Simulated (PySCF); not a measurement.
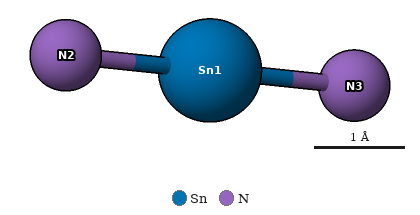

The input geometry (ball-and-stick view, seen at a tilt; atoms are numbered from 1 in the order of the input). Sticks mark near contacts. Bond lengths as drawn: N–Sn 1.88 Å.

Frequency calculation, with input and output: SnN₂

SnN₂, computed with RKS-based PBE0, Sn def2-TZVP with ECP28, N def2-TZVP; non-relativistic Hamiltonian with a scalar-relativistic core potential; density fitting (PySCF 2.14.0).

## Input file
```python
from pyscf import gto, scf, dft
mol = gto.M(atom='''
Sn     0.000000     0.000000     0.000000
N      0.000000     0.000000     1.881002
N      0.000000    -0.000000    -1.881002''',
    basis={'Sn': 'def2-TZVP', 'N': 'def2-TZVP'},
    ecp={'Sn': 'def2-TZVP'},
    charge=0, spin=0)
mf = dft.RKS(mol, xc='PBE0')
mf.grids.atom_grid = (75, 302)
aux = {'Sn': 'def2-universal-JKFIT', 'N': 'def2-universal-JKFIT'}
mf = mf.density_fit(auxbasis=aux)
mf.conv_tol = 1e-09
mf.diis_space = 10
mf.max_cycle = 60
mf.verbose = 4
mf.kernel()
```

The script is an equivalent of the set-up of the self-consistent field. The run itself was carried out by a driver, which started from the orbitals of the step before it where there was one and computed the further properties.

Launch command:
```bash
OMP_NUM_THREADS=2 python axn.py task.json out
```

## Log
```
init E= -323.423799157291
  HOMO = -0.275369111782938  LUMO = -0.213631985028737  gap/eV = 1.67995
cycle= 1 E= -323.423799157292  delta_E= -5.68e-13  |g|= 2.43e-07  |ddm|= 6.21e-07
  HOMO = -0.275369106499433  LUMO = -0.213631980880205  gap/eV = 1.67995
Extra cycle  E= -323.42379915729  delta_E= 1.31e-12  |g|= 1.46e-06  |ddm|= 1.01e-06
converged SCF energy = -323.42379915729
```

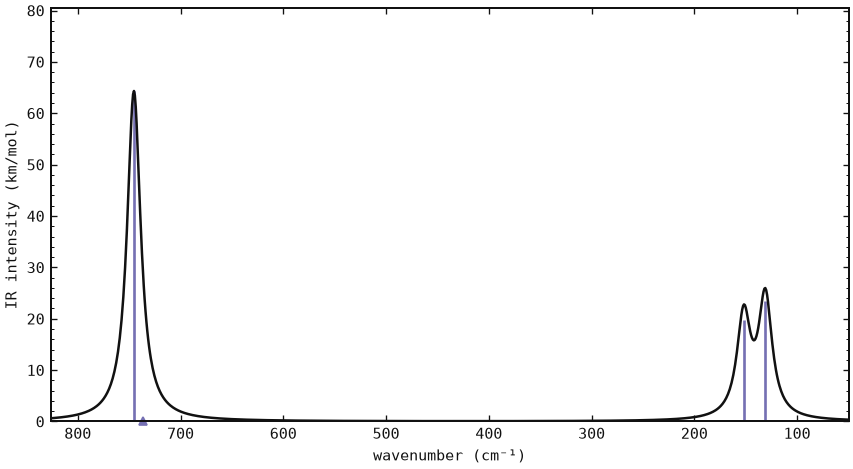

Harmonic infrared spectrum, unscaled: sticks (degenerate modes added up, dark ones marked on the axis) with a Lorentzian envelope of 16 cm⁻¹ full width, scaled to the tallest stick. 4 modes from 131 to 745 cm⁻¹, none imaginary. The strongest line is at 745 cm⁻¹ (64 km/mol). All modes, in cm⁻¹ (km/mol): 131 (23), 152 (19.8), 737 (0.0), 745 (64). The two bends of a linear molecule should be equal; they aren't, because the electronic state found breaks the axial symmetry.

## Key numbers

| quantity | value |
| --- | --- |
| outcome | converged |
| total energy | −323.423799 hartree |
| HOMO | −7.49 eV |
| LUMO | −5.81 eV |
| zero-point energy | 0.004021 hartree |
| dipole moment | 0.00 D |
| wavenumbers, lowest and highest | 131 and 745 cm⁻¹ |
| hardware | 2 threads of Arm Neoverse V2, 24 GiB of memory available, shared host |
| wall time | 16 s (CPU time 30 s) |
| peak memory | 1 GiB |

Checks after the run noted: the SCF density has lower symmetry than the nuclear frame.
